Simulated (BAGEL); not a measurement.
# doublet GeHOF+: levels of theory compared

We compute a comparison of 4 runs (UHF/STO-3G, ROHF/6-31G*, ROHF/aug-cc-pVDZ, UHF/aug-cc-pVDZ) of doublet GeHOF+. 

Program for the calculation: BAGEL 1.2.2.

2 further runs of the same task are left out: 2 set aside as unsound or not needed.

## (1) The structure to begin with

GeHOF+ has 4 atoms, charge +1, and is taken as a doublet. SMILES of the parent species: `[OH][Ge][F]`. The shape is that of a PBE0-D4/def2-TZVP optimisation. That shape belongs to the parent species and isn't relaxed for this state.

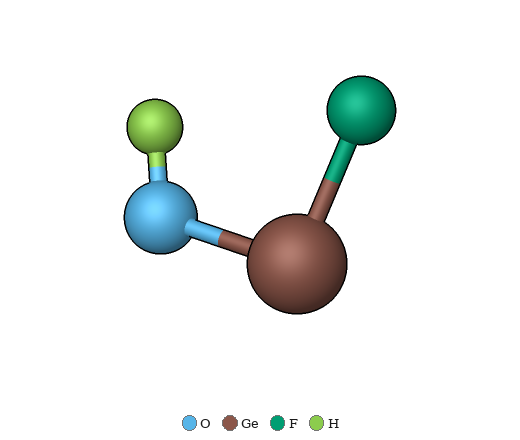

The structure, seen from a chosen angle (oxygen blue, germanium brown, fluorine teal, hydrogen green).

## (2) A single-point energy at UHF/STO-3G (density fitting with qzvpp-jkfit) (run 1)

Input file calc.json:

```json
{ "bagel": [

{
  "title": "molecule",
  "basis": "sto-3g",
  "df_basis": "qzvpp-jkfit",
  "angstrom": true,
  "geometry": [
    { "atom": "O", "xyz": [   -0.819700,    0.539200,   -0.381100 ] },
    { "atom": "Ge", "xyz": [   -0.389900,   -0.693000,    0.815800 ] },
    { "atom": "F", "xyz": [    1.336900,   -0.758800,    0.447800 ] },
    { "atom": "H", "xyz": [   -0.071800,    0.852400,   -0.902700 ] }
  ]
},
{
  "title": "uhf",
  "charge": 1,
  "nopen": 1
},
{
  "title": "print",
  "file": "orbitals.molden",
  "orbitals": true
}

]}
```

Command:

```
$ BAGEL_NUM_THREADS=1 BAGEL calc.json > calc.out
```

The log of the run:

```text
* using 1 threads per process

  ===============================================================
  ===============================================================

  *** Geometry ***

  { "atom" : "O", "xyz" : [     -1.549009,      1.018940,     -0.720175 ] },
  { "atom" : "Ge", "xyz" : [     -0.736804,     -1.309580,      1.541639 ] },
  { "atom" : "F", "xyz" : [      2.526375,     -1.433924,      0.846219 ] },
  { "atom" : "H", "xyz" : [     -0.135682,      1.610803,     -1.705856 ] },

  Number of auxiliary basis functions:      438

  Since a DF basis is specified, we compute 2- and 3-index integrals:
    o Being stored without compression. Storage requirement is 0.003 GB

  Number of basis functions:       29
  Number of electrons      :       50

    * METHOD: MOLECULE                             0.13

  *** Open-shell HF ***

  === Nuclear Repulsion ===
   190.6711972541

      * DIIS with orbital gradients will be used.

  === UHF iteration (sto-3g) ===
      0      -2223.84384393          0.03373816           0.04
      1      -2223.93649296          0.01815509           0.04
      2      -2223.95629436          0.00706711           0.04
      3      -2223.96050313          0.00157961           0.04
      4      -2223.96196257          0.00090286           0.04
      5      -2223.96235819          0.00075512           0.04
      6      -2223.96339246          0.00061385           0.04
      7      -2223.96437261          0.00048233           0.04
      8      -2223.96469822          0.00034663           0.04
      9      -2223.96498408          0.00027021           0.04
     10      -2223.96499582          0.00024763           0.04
     11      -2223.96503824          0.00009288           0.04
     12      -2223.96504887          0.00007226           0.04
     13      -2223.96505794          0.00004324           0.04
     14      -2223.96506146          0.00001042           0.04
     15      -2223.96506159          0.00000498           0.04
     16      -2223.96506164          0.00000220           0.04
     17      -2223.96506165          0.00000149           0.04
     18      -2223.96506165          0.00000107           0.04
     19      -2223.96506166          0.00000060           0.04
     20      -2223.96506166          0.00000040           0.04
     21      -2223.96506166          0.00000031           0.04
     22      -2223.96506166          0.00000025           0.04
     23      -2223.96506166          0.00000016           0.04
     24      -2223.96506166          0.00000013           0.04
     25      -2223.96506166          0.00000009           0.04
     26      -2223.96506166          0.00000003           0.04
     27      -2223.96506166          0.00000002           0.04
     28      -2223.96506166          0.00000002           0.04
     29      -2223.96506166          0.00000002           0.04
     30      -2223.96506166          0.00000001           0.04
     31      -2223.96506166          0.00000001           0.04
    * SCF iteration converged.

    * S^2 (UHF) is 0.8117

    * Permanent dipole moment:
           (    0.131834,     0.300009,    -0.351306) a.u.

    * METHOD: UHF                                  1.38

    * METHOD: PRINT                                0.00

  ===============================================================
```

It took 1.6 s on 1 thread of Arm Neoverse V1, shared host.

## (3) The energy at ROHF/6-31G(d) (density fitting with qzvpp-jkfit, spherical functions) (run 2)

Input file input.json:

```json
{ "bagel": [

{
  "title": "molecule",
  "basis": "6-31gs.json",
  "df_basis": "qzvpp-jkfit",
  "angstrom": true,
  "geometry": [
    { "atom": "O", "xyz": [   -0.819700,    0.539200,   -0.381100 ] },
    { "atom": "Ge", "xyz": [   -0.389900,   -0.693000,    0.815800 ] },
    { "atom": "F", "xyz": [    1.336900,   -0.758800,    0.447800 ] },
    { "atom": "H", "xyz": [   -0.071800,    0.852400,   -0.902700 ] }
  ]
},
{
  "title": "rohf",
  "charge": 1,
  "nopen": 1
},
{
  "title": "print",
  "file": "orbitals.molden",
  "orbitals": true
}

]}
```

The basis set 6-31G* is read from a file made from the Basis Set Exchange's data (not shown).

Command:

```
$ BAGEL_NUM_THREADS=1 BAGEL input.json > input.out
```

The log of the run:

```text
* using 1 threads per process

  ===============================================================
  ===============================================================

  *** Geometry ***

  { "atom" : "O", "xyz" : [     -1.549009,      1.018940,     -0.720175 ] },
  { "atom" : "Ge", "xyz" : [     -0.736804,     -1.309580,      1.541639 ] },
  { "atom" : "F", "xyz" : [      2.526375,     -1.433924,      0.846219 ] },
  { "atom" : "H", "xyz" : [     -0.135682,      1.610803,     -1.705856 ] },

  Number of auxiliary basis functions:      438

  Since a DF basis is specified, we compute 2- and 3-index integrals:
    o Being stored without compression. Storage requirement is 0.013 GB

  Number of basis functions:       62
  Number of electrons      :       50

    * METHOD: MOLECULE                             0.19

  *** Open-shell HF ***

  === Nuclear Repulsion ===
   190.6711972541

      * DIIS with orbital gradients will be used.

  === ROHF iteration (6-31gs.json) ===
      0      -2249.35547228          0.05667619           0.10
      1      -2249.47104143          0.04849480           0.10
      2      -2249.54331089          0.03627853           0.10
      3      -2249.63414793          0.00180741           0.09
      4      -2249.63481275          0.00109084           0.10
      5      -2249.63521060          0.00045727           0.09
      6      -2249.63536989          0.00026176           0.09
      7      -2249.63543654          0.00013697           0.09
      8      -2249.63545721          0.00005992           0.09
      9      -2249.63546979          0.00002499           0.09
     10      -2249.63547231          0.00001138           0.10
     11      -2249.63547374          0.00000379           0.09
     12      -2249.63547368          0.00000195           0.10
     13      -2249.63547355          0.00000095           0.10
     14      -2249.63547362          0.00000054           0.10
     15      -2249.63547360          0.00000021           0.10
     16      -2249.63547362          0.00000011           0.10
     17      -2249.63547362          0.00000006           0.09
     18      -2249.63547362          0.00000002           0.10
     19      -2249.63547363          0.00000001           0.10
    * SCF iteration converged.

    * S^2 (ROHF) is 0.7500

    * Permanent dipole moment:
           (    0.756103,     0.462435,    -0.681677) a.u.

    * METHOD: ROHF                                 2.12

    * METHOD: PRINT                                0.01

  ===============================================================
```

Run time: 2.5 s. Hardware: 1 thread of Arm Neoverse V1, shared host.

Run 3 isn't shown in full; the table further down has it.

## (4) A single-point energy at UHF/aug-cc-pVDZ (density fitting with qzvpp-jkfit) (run 4)

Input file input.json:

```json
{ "bagel": [

{
  "title": "molecule",
  "basis": "aug-cc-pvdz.json",
  "df_basis": "qzvpp-jkfit",
  "angstrom": true,
  "geometry": [
    { "atom": "O", "xyz": [      -0.819700,       0.539200,      -0.381100 ] },
    { "atom": "Ge", "xyz": [      -0.389900,      -0.693000,       0.815800 ] },
    { "atom": "F", "xyz": [       1.336900,      -0.758800,       0.447800 ] },
    { "atom": "H", "xyz": [      -0.071800,       0.852400,      -0.902700 ] }
  ]
},

{ "title": "uhf", "charge": 1, "nopen": 1 },

{ "title": "print", "file": "orbitals.molden", "orbitals": true }

]}
```

The basis set aug-cc-pVDZ is read from a file made from the Basis Set Exchange's data (not shown).

Command:

```
$ BAGEL_NUM_THREADS=1 BAGEL input.json > input.out
```

The log of the run:

```text
* using 1 threads per process

  ===============================================================
  ===============================================================

  *** Geometry ***

  { "atom" : "O", "xyz" : [     -1.549009,      1.018940,     -0.720175 ] },
  { "atom" : "Ge", "xyz" : [     -0.736804,     -1.309580,      1.541639 ] },
  { "atom" : "F", "xyz" : [      2.526375,     -1.433924,      0.846219 ] },
  { "atom" : "H", "xyz" : [     -0.135682,      1.610803,     -1.705856 ] },

  Number of auxiliary basis functions:      438

  Since a DF basis is specified, we compute 2- and 3-index integrals:
    o Being stored without compression. Storage requirement is 0.029 GB

  Number of basis functions:       91
  Number of electrons      :       50

    * METHOD: MOLECULE                             0.22

  *** Open-shell HF ***

  === Nuclear Repulsion ===
   190.6711972541

      * DIIS with orbital gradients will be used.

  === UHF iteration (aug-cc-pvdz.json) ===
      0      -2249.54362073          0.04543763           0.15
      1      -2249.68609029          0.04513548           0.15
      2      -2249.80007031          0.02972144           0.15
      3      -2249.93619774          0.00227148           0.15
      4      -2249.93775481          0.00078065           0.15
      5      -2249.93801478          0.00032743           0.15
      6      -2249.93808412          0.00013507           0.15
      7      -2249.93810511          0.00005220           0.15
      8      -2249.93811229          0.00002806           0.15
      9      -2249.93811574          0.00001859           0.15
     10      -2249.93811670          0.00001314           0.15
     11      -2249.93811756          0.00000806           0.16
     12      -2249.93811781          0.00000544           0.16
     13      -2249.93811789          0.00000336           0.16
     14      -2249.93811793          0.00000263           0.16
     15      -2249.93811797          0.00000113           0.15
     16      -2249.93811797          0.00000065           0.15
     17      -2249.93811797          0.00000043           0.15
     18      -2249.93811797          0.00000027           0.15
     19      -2249.93811797          0.00000022           0.15
     20      -2249.93811797          0.00000018           0.14
     21      -2249.93811797          0.00000013           0.15
     22      -2249.93811797          0.00000007           0.15
     23      -2249.93811797          0.00000005           0.15
     24      -2249.93811797          0.00000003           0.15
     25      -2249.93811797          0.00000002           0.15
     26      -2249.93811797          0.00000001           0.15
     27      -2249.93811797          0.00000001           0.16
    * SCF iteration converged.

    * S^2 (UHF) is 0.7688

    * Permanent dipole moment:
           (    0.844531,     0.403724,    -0.641885) a.u.

    * METHOD: UHF                                  4.49

    * METHOD: PRINT                                0.02

  ===============================================================
```

Run time: 5.1 s. Hardware: 1 thread of Arm Neoverse V1, shared host; peak memory 0.12 GiB.

## (5) The series

| run | level | energy (Eh) | ⟨S²⟩ | wall time |
| --- | --- | --- | --- | --- |
| 1 | UHF/STO-3G (density fitting with qzvpp-jkfit) | -2223.965062 | 0.812 | 1.6 s |
| 2 | ROHF/6-31G* (density fitting with qzvpp-jkfit, spherical functions) | -2249.635474 | 0.750 | 2.5 s |
| 3 | ROHF/aug-cc-pVDZ (density fitting with qzvpp-jkfit) | -2249.934392 | 0.750 | 3.9 s |
| 4 | UHF/aug-cc-pVDZ (density fitting with qzvpp-jkfit) | -2249.938118 | 0.769 | 5.1 s |

## (6) Results

| quantity | value |
| --- | --- |
| run 4: total energy | -2249.93812 Eh |
| run 4: ⟨S²⟩ | 0.769 |

What this shows: In run 1 the basis is minimal, so the values are rough. All runs together took 13 s, the longest 5.1 s.
